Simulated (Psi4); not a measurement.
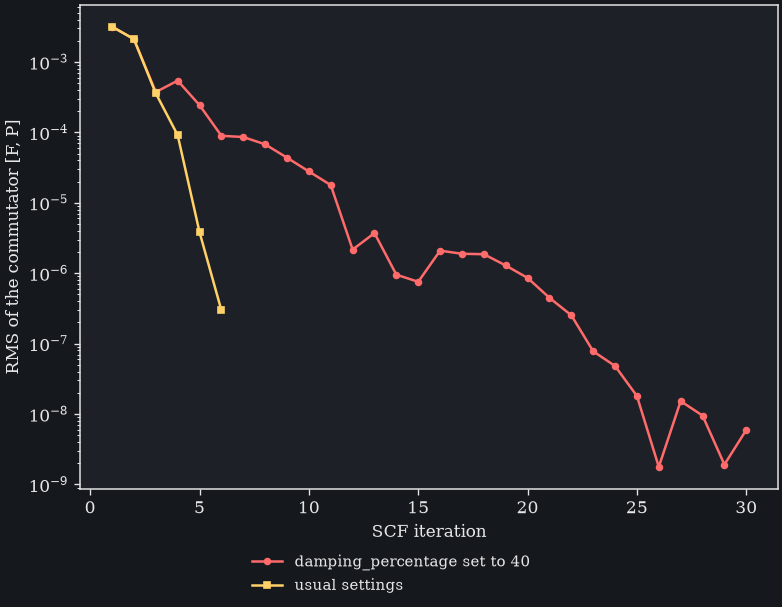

Two SCF runs that differ in one setting.
- system: O2, multiplicity 3
- method: UKS B3LYP, 3ZaPa-NR (Psi4)

Which runs converged, and in how many iterations?

Answer. “usual settings” converged in 6 iterations. “damping_percentage set to 40” converged in 30 iterations. Damping keeps part of the old density at each step, which slows an SCF that didn't need it. Both end at the same energy within 1 meV.

Timing: of two timed runs behind this (inputs of 2 atoms), the shorter needed 20 s of wall time and the longer 29 s, on one thread of Intel Xeon Platinum 8259CL (Skylake/Cascade Lake). The hosts were shared, so the times are rough.
